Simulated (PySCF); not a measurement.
## Electronic structure of C5H11FO2Si (SMILES CC(C)OC(=O)[SiH2]CF) in real space

| atom | x (Å) | y (Å) | z (Å) |
| --- | --- | --- | --- |
| C | -2.8002 | 0.5678 | 0.6933 |
| C | -1.7018 | -0.3711 | 0.2189 |
| C | -1.9806 | -0.9358 | -1.1691 |
| O | -0.4737 | 0.3896 | 0.1937 |
| C | 0.6777 | -0.2556 | 0.3434 |
| O | 0.7761 | -1.4492 | 0.5035 |
| Si | 2.1262 | 1.0045 | 0.2720 |
| C | 3.7304 | -0.0269 | 0.4521 |
| F | 4.8436 | 0.7913 | 0.4024 |
| H | -2.9115 | 1.3911 | -0.0074 |
| H | -2.5544 | 0.9745 | 1.6707 |
| H | -3.7409 | 0.0294 | 0.7620 |
| H | -1.5610 | -1.1957 | 0.9294 |
| H | -2.0606 | -0.1269 | -1.8918 |
| H | -1.1748 | -1.6011 | -1.4697 |
| H | -2.9103 | -1.4974 | -1.1582 |
| H | 1.9897 | 1.9541 | 1.3772 |
| H | 2.0845 | 1.6861 | -1.0223 |
| H | 3.7849 | -0.5603 | 1.4056 |
| H | 3.8513 | -0.7577 | -0.3529 |

Geometry: GFN2-xTB.

Theory: PySCF 2.14.0, PBE0/pcSseg-1, SCF density, gas phase, non-relativistic.

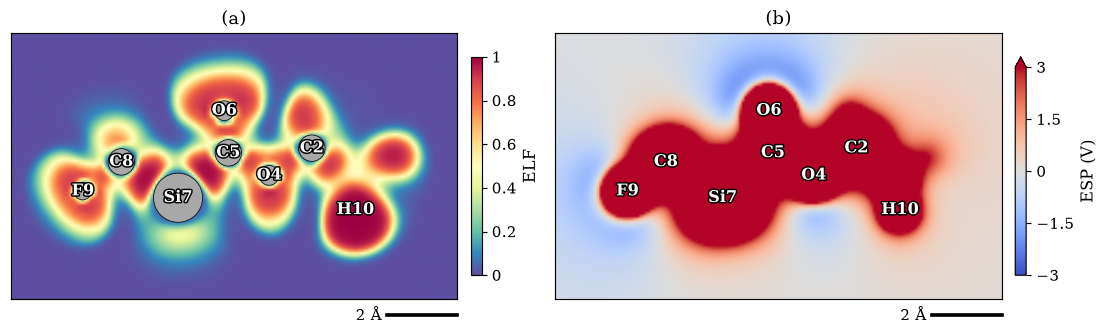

Figure 1. (a) electron localisation function; (b) molecular electrostatic potential on the plane of atoms C2, O4 and C5. Grey discs cover the atomic cores in the ELF map.

What does the map show?

Atoms in the plane: C, O, Si, F and H.
C–O (1.21 Å): the ELF peaks at about 0.85 between the atoms (a multiple bond).
C–F (1.38 Å): the ELF peaks at about 0.85 between the atoms: a polar covalent bond.
C–Si (1.92 Å): the ELF peaks at about 1 between the atoms, as expected for localised, covalent bonding.
C–O (1.33 Å): the ELF peaks at about 0.85 between the atoms; a polar covalent bond.
The ELF also peaks beside F9, O4 and O6, away from the bonds: lone-pair regions.
In this plane, outside the dense part of the molecule, the potential is most negative (−1.8 V) near O6.

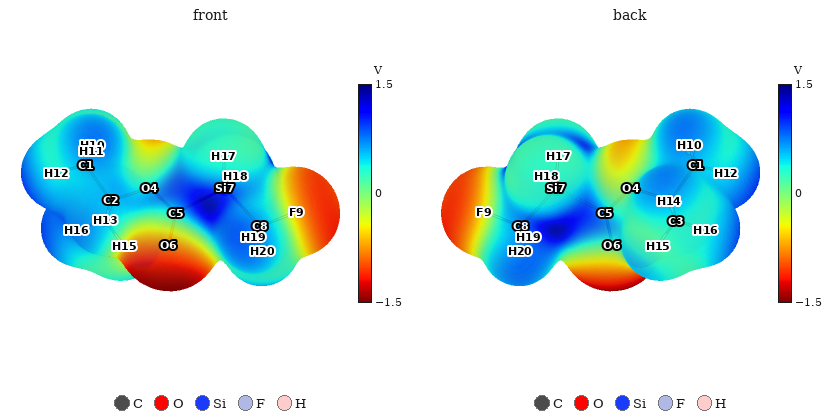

Figure 2. The electrostatic potential painted on the density surface at 0.002 e/bohr³, seen from the front and from behind; red is negative and blue positive.

Describe the electrostatic potential map.

The most negative region (about −1.5 V) lies over O6, the most positive (about +1.3 V) over Si7. O6 is a likely acceptor of a hydrogen bond.

What dipole moment does the calculation give?

Its dipole moment is 2.86 D.

Timing: the PBE0/pcSseg-1 NMR shielding run behind this (20 atoms in its input) took 90 s of wall time on one thread of Arm Neoverse N1, with a peak memory of 0.96 GiB. The host was shared with other jobs.
